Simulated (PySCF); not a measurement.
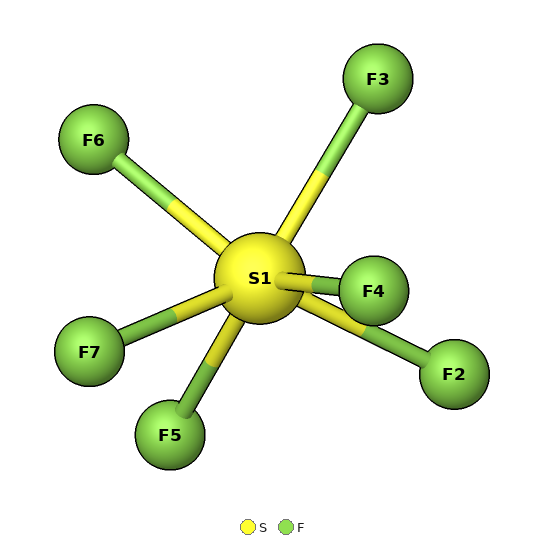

Sticks follow a distance rule. Harmonic vibrations computed with RKS-based B3LYP, S def2-SVP, F def2-SVP; non-relativistic; density fitting (PySCF 2.14.0) at a stationary point of the same level.

### Minimum or transition state?

A first-order saddle point: one imaginary frequency, 273i cm⁻¹.

### List the wavenumbers.

15 modes: 273i, 327, 327, 483, 483, 557, 557, 597, 600, 600, 621, 685, 810, 810, 851 cm⁻¹.

This isn't the lowest structure that the search found: a singlet minimum of Oh symmetry lies 328 kJ/mol lower at the level of the geometry.

One of the runs behind this, made with PySCF (7 atoms in its input), took 31 s on 4 threads (processor not recorded).
